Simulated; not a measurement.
# NaAuI2: one candidate of a structure search, part 2 of 3

The task: take a trial cell of NaAuI2 to zero force and stress.

DFT PBE, scalar-relativistic, plane waves, PAW. The steps go on from the part before.

### Step 4. Relaxation on the finer mesh

The end of the coarse run is made exact in the group found at a tolerance of 0.06 Å and reduced to its primitive cell.

input.yaml reads:

```yaml
crystal:
  lattice:
    - [5.7221840573, 0.0, 0.0]
    - [0.0, 5.7221840573, 0.0]
    - [0.0, 0.0, 4.2542721138]
  atoms:
    - { symbol: Na, position: [0.5, 0.5, 0.5] }
    - { symbol: Au, position: [0.0, 0.0, 0.0] }
    - { symbol: I, position: [0.5, 0.0, 0.0] }
    - { symbol: I, position: [0.0, 0.5, 0.0] }
basis:
  ecutwfc: 420
kpoints:
  mp_grid: { grid: [8, 8, 12] }
hamiltonian:
  xc: pbe
scf:
  occupations: { method: gaussian, width: 0.1 }
output:
  forces: true
  stress: true
  eigenvalues: true
  write_density: true
  write_potential: true
  elf: true
  volumetric_format: npy
relax:
  adjacent_minimum: "off"
  f_tol: 0.01
  max_steps: 80
  cell: { stress_tol: 0.05 }
```

The run is started by

```bash
$ dft run input.yaml --threads 1 --pin off --max-ram 2048MiB --backend cpu --events-out ev --progress --plain --runs-dir out
```

Log:

```text
Warning: RAYON_NUM_THREADS=1 ignored (pool sized by the plan → 1); use --threads N
Engine: dft, aarch64-unknown-linux-gnu
Pseudopotentials: kind: paw
Pseudopotential: Na, paw, valence charge 9, recommended cutoff 420 eV (normal), Na.paw
Pseudopotential: Au, paw, valence charge 19, recommended cutoff 420 eV (normal), Au.paw
Pseudopotential: I, paw, valence charge 17, recommended cutoff 420 eV (normal), I.paw
Functional definition: PBE
  parameter kappa = 0.804
  parameter beta = 0.06672455060314922
  exchange = pbe_x(kappa = kappa, mu = beta*pi^2/3)
  correlation = pbe_c(beta = beta)
Crystal: 4 atoms, lattice volume = 139.299 Å³
Basis set: ecut = 420 eV, 2739 PW (Γ), exchange–correlation on 80×80×60 points (8 copies of the dense FFT grid, shifted against one another)
Bands: 38, of which v1, the nominal top of the filled ones, is band 31 counted from 1 (30 counted from 0)
Symmetry: 16 space group operations
Space group: P4/mmm (ITA 123), of the structure as read, at distance tolerance 5.2e-5 Å
k-points: 105 of 768
Non-local potential: Na, projectors of the file, l = 0: 3, l = 1: 2, l = 2: 1
Non-local potential: Au, projectors of the file, l = 0: 3, l = 1: 2, l = 2: 2, l = 3: 1
Non-local potential: I, projectors of the file, l = 0: 2, l = 1: 2, l = 2: 2, l = 3: 2
PAW form: soft (Blöchl's): semilocal exchange-correlation on the pseudo side does not see the compensation charge
PAW one-centre angular grid: Na, 110 points (default); XC on 64 Gauss nodes
PAW one-centre angular grid: Au, 590 points (default); XC on 64 Gauss nodes
PAW one-centre angular grid: I, 590 points (default); XC on 64 Gauss nodes
Initial density: superposition of atomic densities (neutral atoms: chi_scale 0, normalization atom), corrected by the library's trained network
Initial wavefunctions: pseudopotential atomic-orbital guess
Functional: x = pbe(κ = 0.804, μ = 0.2195149727645171), c = pbe(β = 0.06672455060314922)
SCF iter   1: F=—  HF=-29663.607260 eV  |F-HF|=—  |Δ(HF+E_count)|=         —  Δρ=1.44e-3  dr2=4.79e-3  ethr=1.77e-3  ⟨swp⟩=7.9  Hψ=17582  notcnv=0  defer=21
preconditioner: auto → none  [metal: Δε(μ)=0.071 eV  Ē_g=9.266 eV  σ=0.100 eV  W_gap=0.36  n_scr=30 (ndim 8)  ℏωp=16.0 eV  f_vac=0.163  D(μ)=0.30/eV (n_scr^D=0)  sad-step TF]
SCF iter   2: F=—  HF=-29663.607471 eV  |F-HF|=—  |Δ(HF+E_count)|=   2.11e-4  Δρ=9.46e-4  dr2=2.74e-3  ethr=7.73e-6  ⟨swp⟩=2.1  Hψ=6662  notcnv=0  defer=29
SCF iter   3: F=—  HF=-29663.607295 eV  |F-HF|=—  |Δ(HF+E_count)|=   1.76e-4  Δρ=2.68e-4  dr2=1.49e-4  ethr=4.43e-6  ⟨swp⟩=2.0  Hψ=5152  notcnv=0  defer=29
SCF iter   4: F=—  HF=-29663.607358 eV  |F-HF|=—  |Δ(HF+E_count)|=   6.31e-5  Δρ=1.21e-4  dr2=1.87e-5  ethr=2.40e-7  ⟨swp⟩=2.0  Hψ=5245  notcnv=0  defer=29
SCF iter   5: F=—  HF=-29663.607369 eV  |F-HF|=—  |Δ(HF+E_count)|=   1.06e-5  Δρ=1.38e-4  dr2=3.85e-5  ethr=3.02e-8  ⟨swp⟩=2.3  Hψ=7088  notcnv=0  defer=29
SCF iter   6: F=—  HF=-29663.607359 eV  |F-HF|=—  |Δ(HF+E_count)|=   1.03e-5  Δρ=1.60e-5  dr2=3.81e-7  ethr=3.02e-8  ⟨swp⟩=2.0  Hψ=7029  notcnv=0  defer=29
SCF iter   7: F=-29663.607359 eV  HF=-29663.607359 eV  |F-HF|=4.93e-9  |Δ(HF+E_count)|=   5.89e-8  Δρ=4.51e-6  dr2=2.35e-8  ethr=1.61e-10  ⟨swp⟩=15.9  Hψ=30049  notcnv=0
SCF 1 converged in 7 iterations: F = -29663.607359 eV  dr2 = 2.35e-8
relax step   1: F+E_penalty+E_count = -29663.60735862 eV  Δ(F+E_penalty+E_count) = +0.000e0 eV  max|allowed force component| = 2.895e-28 eV/Å  Δτ_max = 0.0000 Å  P = -0.166 GPa  Ω = 139.299 Å³  (7 SCF iters, dr2 threshold 1.00e-7 eV, accepted)
Crystal: 4 atoms, lattice volume = 139.006 Å³
Basis set: ecut = 420 eV, 2723 PW (Γ), exchange–correlation on 80×80×60 points (8 copies of the dense FFT grid, shifted against one another)
Initial density: handed on by an earlier stage of this run
Initial wavefunctions: those handed on with the density
iter 1 solved again at ethr=1.19e-7 eV; its pass at ethr=3.10e-3 eV (dr2=7.37e-5 eV) is discarded
SCF iter   1: F=—  HF=-29663.609159 eV  |F-HF|=—  |Δ(HF+E_count)|=         —  Δρ=2.73e-4  dr2=7.24e-5  ethr=1.19e-7  ⟨swp⟩=3.8  Hψ=21814  notcnv=0
preconditioner: auto → none  [metal: Δε(μ)=0.077 eV  Ē_g=9.281 eV  σ=0.100 eV  W_gap=0.39  n_scr=30 (ndim 8)  ℏωp=16.1 eV  f_vac=0.161  D(μ)=0.30/eV (n_scr^D=0)]
SCF iter   2: F=—  HF=-29663.609146 eV  |F-HF|=—  |Δ(HF+E_count)|=   1.29e-5  Δρ=1.37e-4  dr2=2.08e-5  ethr=1.17e-7  ⟨swp⟩=2.0  Hψ=5311  notcnv=0
SCF iter   3: F=—  HF=-29663.609145 eV  |F-HF|=—  |Δ(HF+E_count)|=   8.87e-7  Δρ=7.66e-5  dr2=4.88e-6  ethr=3.35e-8  ⟨swp⟩=2.0  Hψ=5206  notcnv=0
SCF iter   4: F=—  HF=-29663.609146 eV  |F-HF|=—  |Δ(HF+E_count)|=   8.54e-7  Δρ=2.77e-5  dr2=6.66e-7  ethr=7.88e-9  ⟨swp⟩=2.0  Hψ=4600  notcnv=0
SCF iter   5: F=-29663.609146 eV  HF=-29663.609146 eV  |F-HF|=1.86e-8  |Δ(HF+E_count)|=   2.28e-7  Δρ=4.53e-6  dr2=1.54e-8  ethr=4.87e-10  ⟨swp⟩=11.7  Hψ=28083  notcnv=0
SCF 2 converged in 5 iterations: F = -29663.609146 eV  dr2 = 1.54e-8
relax step   2: F+E_penalty+E_count = -29663.60914620 eV  Δ(F+E_penalty+E_count) = -1.788e-3 eV  max|allowed force component| = 1.254e-28 eV/Å  Δτ_max = 0.0000 Å  P = +0.052 GPa  Ω = 139.006 Å³  energy of the carried Pulay correction = +5.019e-5 eV  (5 SCF iters, dr2 threshold 3.02e-7 eV, accepted)
Crystal: 4 atoms, lattice volume = 139.311 Å³
Basis set: ecut = 420 eV, 2731 PW (Γ), exchange–correlation on 80×80×60 points (8 copies of the dense FFT grid, shifted against one another)
iter 1 solved again at ethr=7.66e-8 eV; its pass at ethr=3.10e-3 eV (dr2=4.75e-5 eV) is discarded
SCF iter   1: F=—  HF=-29663.609290 eV  |F-HF|=—  |Δ(HF+E_count)|=         —  Δρ=9.75e-5  dr2=2.76e-5  ethr=7.66e-8  ⟨swp⟩=3.0  Hψ=20831  notcnv=0
preconditioner: auto → none  [metal: Δε(μ)=0.084 eV  Ē_g=9.283 eV  σ=0.100 eV  W_gap=0.42  n_scr=30 (ndim 8)  ℏωp=16.0 eV  f_vac=0.163  D(μ)=0.29/eV (n_scr^D=0)]
SCF iter   2: F=—  HF=-29663.609276 eV  |F-HF|=—  |Δ(HF+E_count)|=   1.45e-5  Δρ=6.61e-5  dr2=5.64e-6  ethr=4.45e-8  ⟨swp⟩=2.0  Hψ=5671  notcnv=0
SCF iter   3: F=—  HF=-29663.609272 eV  |F-HF|=—  |Δ(HF+E_count)|=   4.03e-6  Δρ=2.63e-5  dr2=1.08e-6  ethr=9.10e-9  ⟨swp⟩=2.0  Hψ=7144  notcnv=0
SCF iter   4: F=—  HF=-29663.609272 eV  |F-HF|=—  |Δ(HF+E_count)|=   1.54e-7  Δρ=1.12e-5  dr2=1.68e-7  ethr=1.74e-9  ⟨swp⟩=2.0  Hψ=4750  notcnv=0
SCF iter   5: F=-29663.609272 eV  HF=-29663.609272 eV  |F-HF|=2.95e-10  |Δ(HF+E_count)|=   5.90e-9  Δρ=3.25e-6  dr2=1.20e-8  ethr=4.15e-11  ⟨swp⟩=8.4  Hψ=27506  notcnv=0
SCF 3 converged in 5 iterations: F = -29663.609272 eV  dr2 = 1.20e-8
relax step   3: F+E_penalty+E_count = -29663.60927173 eV  Δ(F+E_penalty+E_count) = -1.255e-4 eV  max|allowed force component| = 2.473e-28 eV/Å  Δτ_max = 0.0000 Å  P = +0.042 GPa  Ω = 139.311 Å³  energy of the carried Pulay correction = +1.972e-5 eV  (5 SCF iters, dr2 threshold 2.58e-8 eV, accepted)
Crystal: 4 atoms, lattice volume = 139.733 Å³
Basis set: ecut = 420 eV, 2747 PW (Γ), exchange–correlation on 80×80×60 points (8 copies of the dense FFT grid, shifted against one another)
iter 1 solved again at ethr=9.40e-8 eV; its pass at ethr=3.10e-3 eV (dr2=5.83e-5 eV) is discarded
SCF iter   1: F=—  HF=-29663.609324 eV  |F-HF|=—  |Δ(HF+E_count)|=         —  Δρ=1.24e-4  dr2=5.14e-5  ethr=9.40e-8  ⟨swp⟩=3.0  Hψ=20512  notcnv=0
preconditioner: auto → none  [metal: Δε(μ)=0.089 eV  Ē_g=9.276 eV  σ=0.100 eV  W_gap=0.44  n_scr=30 (ndim 8)  ℏωp=16.0 eV  f_vac=0.166  D(μ)=0.28/eV (n_scr^D=0)]
SCF iter   2: F=—  HF=-29663.609298 eV  |F-HF|=—  |Δ(HF+E_count)|=   2.52e-5  Δρ=8.94e-5  dr2=1.17e-5  ethr=8.30e-8  ⟨swp⟩=2.0  Hψ=5670  notcnv=0
SCF iter   3: F=—  HF=-29663.609296 eV  |F-HF|=—  |Δ(HF+E_count)|=   2.77e-6  Δρ=3.07e-5  dr2=1.64e-6  ethr=1.88e-8  ⟨swp⟩=2.0  Hψ=7128  notcnv=0
SCF iter   4: F=—  HF=-29663.609294 eV  |F-HF|=—  |Δ(HF+E_count)|=   2.00e-6  Δρ=1.19e-5  dr2=1.87e-7  ethr=2.64e-9  ⟨swp⟩=2.0  Hψ=4878  notcnv=0
SCF iter   5: F=—  HF=-29663.609294 eV  |F-HF|=—  |Δ(HF+E_count)|=   9.47e-9  Δρ=3.31e-6  dr2=1.17e-8  ethr=3.01e-10  ⟨swp⟩=2.0  Hψ=5579  notcnv=0
SCF iter   6: F=-29663.609294 eV  HF=-29663.609294 eV  |F-HF|=3.38e-10  |Δ(HF+E_count)|=   3.38e-9  Δρ=5.25e-7  dr2=2.67e-10  ethr=1.09e-11  ⟨swp⟩=9.3  Hψ=24532  notcnv=0
SCF 4 converged in 6 iterations: F = -29663.609294 eV  dr2 = 2.67e-10
relax step   4: F+E_penalty+E_count = -29663.60929368 eV  Δ(F+E_penalty+E_count) = -2.195e-5 eV  max|allowed force component| = 5.995e-29 eV/Å  Δτ_max = 0.0000 Å  P = +0.002 GPa  Ω = 139.733 Å³  energy of the carried Pulay correction = -2.494e-5 eV  (6 SCF iters, dr2 threshold 6.75e-9 eV, accepted)
Initial wavefunctions: pseudopotential atomic-orbital guess (no wavefunctions were taken with the density)
iter 1 solved again at ethr=2.53e-7 eV; its pass at ethr=3.10e-3 eV (dr2=1.57e-4 eV) is discarded
SCF iter   1: F=—  HF=-29663.606575 eV  |F-HF|=—  |Δ(HF+E_count)|=         —  Δρ=2.08e-4  dr2=1.54e-6  ethr=2.53e-7  ⟨swp⟩=3.5  Hψ=27443  notcnv=0
preconditioner: auto → none  [metal: Δε(μ)=0.089 eV  Ē_g=9.273 eV  σ=0.100 eV  W_gap=0.44  n_scr=30 (ndim 8)  ℏωp=16.0 eV  f_vac=0.166  D(μ)=0.28/eV (n_scr^D=0)]
SCF iter   2: F=—  HF=-29663.608570 eV  |F-HF|=—  |Δ(HF+E_count)|=   2.00e-3  Δρ=1.04e-4  dr2=3.96e-7  ethr=2.49e-9  ⟨swp⟩=2.1  Hψ=5683  notcnv=0
SCF iter   3: F=—  HF=-29663.609237 eV  |F-HF|=—  |Δ(HF+E_count)|=   6.66e-4  Δρ=3.36e-5  dr2=5.66e-8  ethr=6.38e-10  ⟨swp⟩=2.0  Hψ=5673  notcnv=0
SCF iter   4: F=—  HF=-29663.609313 eV  |F-HF|=—  |Δ(HF+E_count)|=   7.62e-5  Δρ=4.73e-6  dr2=2.94e-8  ethr=9.14e-11  ⟨swp⟩=2.1  Hψ=7149  notcnv=0
SCF iter   5: F=—  HF=-29663.609314 eV  |F-HF|=—  |Δ(HF+E_count)|=   5.71e-7  Δρ=1.13e-6  dr2=1.47e-9  ethr=4.73e-11  ⟨swp⟩=2.0  Hψ=7077  notcnv=0
SCF iter   6: F=—  HF=-29663.609314 eV  |F-HF|=—  |Δ(HF+E_count)|=   2.67e-8  Δρ=2.31e-7  dr2=5.68e-11  ethr=2.37e-12  ⟨swp⟩=2.0  Hψ=5140  notcnv=0
SCF iter   7: F=-29663.609314 eV  HF=-29663.609314 eV  |F-HF|=2.91e-11  |Δ(HF+E_count)|=   1.02e-9  Δρ=4.13e-8  dr2=4.90e-12  ethr=1.00e-12  ⟨swp⟩=8.1  Hψ=20146  notcnv=0
SCF 5 converged in 7 iterations: F = -29663.609314 eV  dr2 = 4.90e-12
relax step   5: F+E_penalty+E_count = -29663.60931362 eV  Δ(F+E_penalty+E_count) = -1.994e-5 eV  max|allowed force component| = 4.043e-29 eV/Å  Δτ_max = 0.0000 Å  P = +0.002 GPa  Ω = 139.733 Å³  stress off target by 3.08e-3 GPa  SCF on the basis re-selected at this cell (its energy is not comparable with the rows above)  (7 SCF iters)
basis re-selected at this cell: Δ(F+E_penalty+E_count) = -1.994e-5 eV, ΔP = -0.000 GPa vs the last step (what re-selecting the basis moved, of the pressure what is left beyond the Pulay correction that the steps carried, after the strain that the cell walked since its last selection, with what the two solves' SCF thresholds leave and, on support functions, any second-order correction that the steps lacked; it is no measure of the basis error at this ecutwfc). This SCF's stress stands 3.08e-3 GPa from its target on what of the cell is left free (relax.cell.stress_tol is 5.00e-2 GPa) and its largest allowed force component is 4.04e-29 eV/Å (relax.f_tol is 1.00e-2 eV/Å): within both
SCF converged after 7 iterations
Free energy (F): -29663.609314 eV
Harris-Foulkes:  -29663.609314 eV  (|F-HF|=2.91e-11)
Internal energy: -29663.607908 eV  (E = F + TS)
E sigma→0 (E₀):  -29663.608611 eV
Entropy (-TS):   -0.001406 eV (-0.351 meV/atom)
Fermi energy:    6.571226 eV
--- Per-component energies (eV) ---
  E_band       = -1432.565125
  E_kinetic    = 1103.681743
  E_local      = -8606.584442  (includes V_loc(G=0)·N_el)
  E_nonlocal   = 7.636626
  E_hartree    = 3939.608042
  E_xc         = -522.238099
  E_vxc        = -581.154867  (∫ρ·V_xc dr)
  E_paw        = -19602.731718  (= ΣΔE_a)
  E_vpaw       = -1235.361764  (= ΣTr[D̂ρ^β])
  E_aug_tail   = 0.001354  (compensation charges beyond the density's cutoff)
  E_ewald      = -5982.981415
  E_smearing   = -0.001406  (= −TS)
  E_closure    = 0.000000  (closes the sum)
  Σ components = -29663.609314   (vs F -29663.609314, Δ=0.00e0)
--- Forces (eV/Å), atoms counted from 1 ---
  atom   1  Na     0.00000000     0.00000000     0.00000000
  atom   2  Au    -0.00000000     0.00000000     0.00000000
  atom   3  I     -0.00000000     0.00000000     0.00000000
  atom   4  I      0.00000000     0.00000000     0.00000000
  max |Σ_I F_I| component: 6.55e-29 eV/Å
--- Stress (GPa, compression-positive) ---
        0.003079       0.000000       0.000000
        0.000000       0.003079       0.000000
        0.000000       0.000000       0.000500
  P = ⅓ Tr σ = 0.0022 GPa (0.022 kbar)
--- Band table (eV; the first three rows and the last of 105) ---
  k-point 0: bands = ["-98.3670", "-49.9083", "-49.9083", "-49.6933", "-46.5668", "-38.9686", "-38.9680", "-38.9249", "-38.9229", "-38.9111", "-38.9111", "-38.7665", "-38.7665", "-38.7656", "-38.7650", "-18.4759", "-18.4723", "-18.4723", "-6.9678", "-6.3411", "2.2327", "2.2327", "2.7594", "3.0885", "3.1069", "3.1646", "3.1646", "4.1464", "4.2737", "4.2737", "4.8715", "5.0119", "7.9330", "10.9631", "12.2253", "12.6358", "13.6999", "13.6999"]
  k-point 1: bands = ["-98.3670", "-49.9083", "-49.9083", "-49.6933", "-46.5668", "-38.9686", "-38.9680", "-38.9249", "-38.9229", "-38.9111", "-38.9111", "-38.7665", "-38.7665", "-38.7656", "-38.7650", "-18.4761", "-18.4722", "-18.4722", "-6.9573", "-6.3325", "2.2474", "2.2474", "2.7609", "3.0893", "3.1117", "3.1572", "3.1572", "3.9983", "4.2854", "4.2854", "4.7615", "5.0557", "8.0566", "11.1166", "12.2648", "12.8908", "13.0394", "13.0394"]
  k-point 2: bands = ["-98.3670", "-49.9083", "-49.9083", "-49.6934", "-46.5667", "-38.9686", "-38.9680", "-38.9249", "-38.9229", "-38.9111", "-38.9111", "-38.7665", "-38.7665", "-38.7655", "-38.7649", "-18.4768", "-18.4722", "-18.4722", "-6.9283", "-6.3089", "2.2889", "2.2889", "2.7649", "3.0917", "3.1009", "3.1362", "3.1362", "3.6757", "4.3177", "4.3177", "4.4824", "5.1718", "8.3573", "11.4746", "12.2369", "12.2369", "12.3817", "13.1575"]
  k-point 104: bands = ["-98.3670", "-49.9085", "-49.9085", "-49.6937", "-46.5667", "-38.9675", "-38.9675", "-38.9239", "-38.9239", "-38.9113", "-38.9111", "-38.7667", "-38.7665", "-38.7649", "-38.7649", "-18.4796", "-18.4720", "-18.4720", "-6.3586", "-6.3586", "0.2270", "1.1059", "1.6266", "2.2322", "2.2322", "3.8637", "3.9852", "4.1509", "4.1509", "5.0613", "7.4391", "7.9271", "8.3650", "11.2607", "11.3147", "11.3147", "13.5060", "13.5060"]
--- Relaxed structure (4 steps of the walk, 4 accepted, 1 SCFs on fresh bases) ---
  F+E_penalty+E_count = -29663.60931362 eV   max|allowed force component| = 4.043e-29 eV/Å   (the final SCF, on the basis selected at the relaxed cell)
  cell:  # Å, volume = 139.7331 Å³
    - [5.701792838250628, 0.0, 0.0]
    - [0.0, 5.701792838250628, 0.0]
    - [0.0, 0.0, 4.298100223948688]
  atoms:
    - { symbol: Na, position: [0.5, 0.5, 0.5] }
    - { symbol: Au, position: [3.0345503464539493e-34, 2.682165033110285e-35, 0.0] }
    - { symbol: I, position: [0.5, 3.6781805934086206e-36, 0.0] }
    - { symbol: I, position: [2.7949961244774835e-35, 0.5, 0.0] }
```

Run time: 2.8 min. Hardware: 1 thread of Arm Neoverse V1, shared host; peak memory 0.67 GiB.

The steps of the relaxation:

| step | energy from step 1 (eV/cell) | largest force component (eV/Å) | pressure (GPa) | volume (Å³) |
| --- | --- | --- | --- | --- |
| 1 | 0.0000 | 0.0000 | -0.17 | 139.30 |
| 2 | -0.0018 | 0.0000 | 0.05 | 139.01 |
| 3 | -0.0019 | 0.0000 | 0.04 | 139.31 |
| 4 | -0.0019 | 0.0000 | 0.00 | 139.73 |
| 5 | -0.0020 | 0.0000 | 0.00 | 139.73 |

Step 1 is the start. Step 5 repeats the geometry before it on a plane-wave basis chosen anew for that cell, so its energy need not be comparable with the rows above.

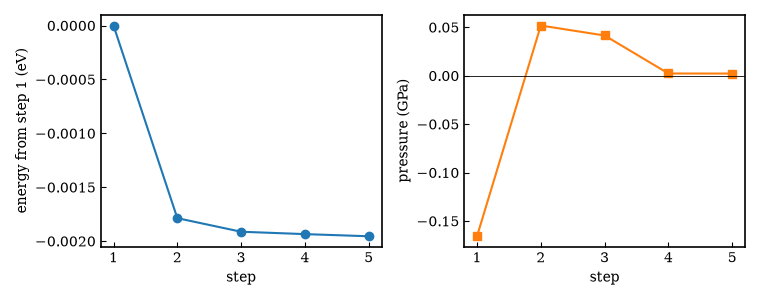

Energy and pressure along the relaxation.

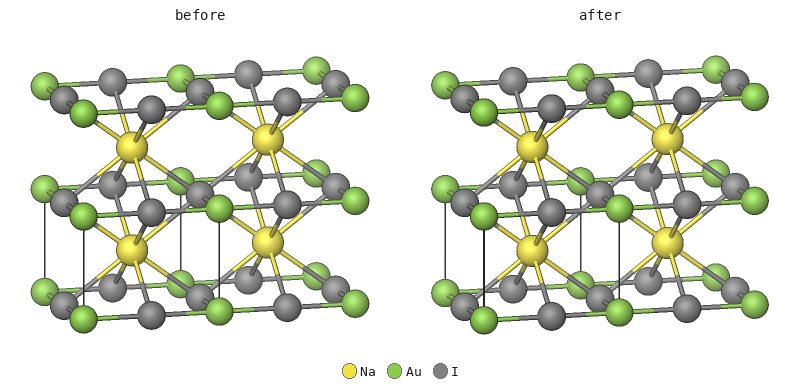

Before and after, at one scale. The change is too small to see at this scale.

|  | before | after | change |
| --- | --- | --- | --- |
| a (Å) | 5.722 | 5.702 | -0.4 % |
| b (Å) | 5.722 | 5.702 | -0.4 % |
| c (Å) | 4.254 | 4.298 | +1.0 % |
| volume (Å³/atom) | 34.82 | 34.93 | +0.3 % |
| shortest distance (Å) | 2.861 | 2.851 | -0.4 % |
| space group (0.01 Å) | P4/mmm | P4/mmm | same |

The run keeps the 16 symmetry operations of the start, so it could not have lowered the symmetry.

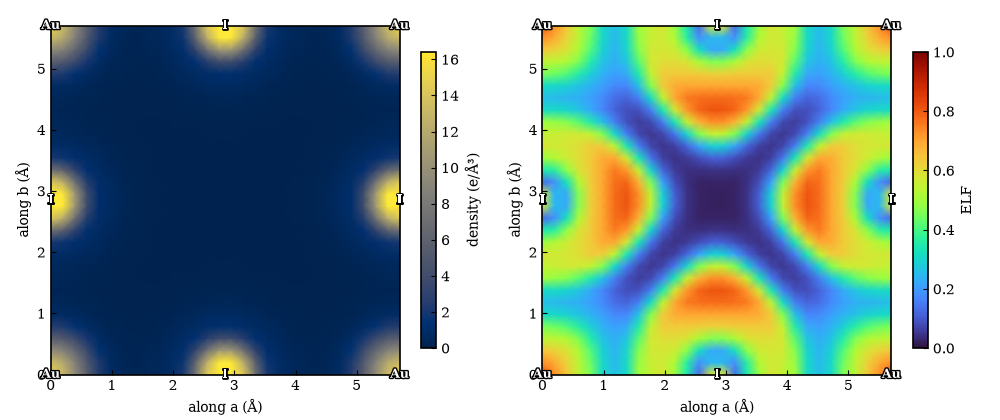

Density (left) and ELF (right) in a lattice plane of the grid's cell (edges 5.70 and 5.70 Å, at 0.000 of the third edge), which holds Au and I. Only atoms in the plane are labelled; the density scale stops at 16.41 e/Å³. Both are smooth fields of the valence electrons: close to the nuclei they are not physical.

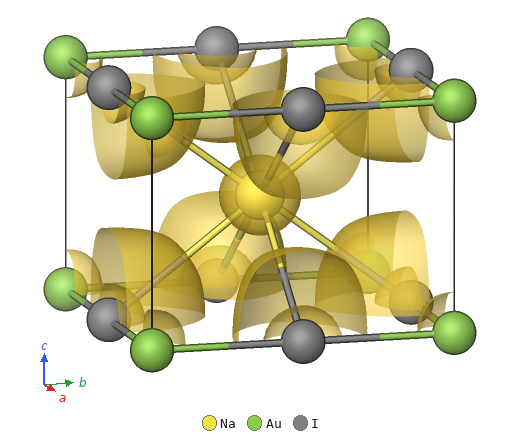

Surface of ELF = 0.52, drawn in one cell.

Maxima of ELF outside the ion cores: 0.83 beside I, off the lines to its neighbours, 1.4 Å from I; 0.58 in the shell around I, 0.9 Å from I.

(Continued in part 3 of 3.)
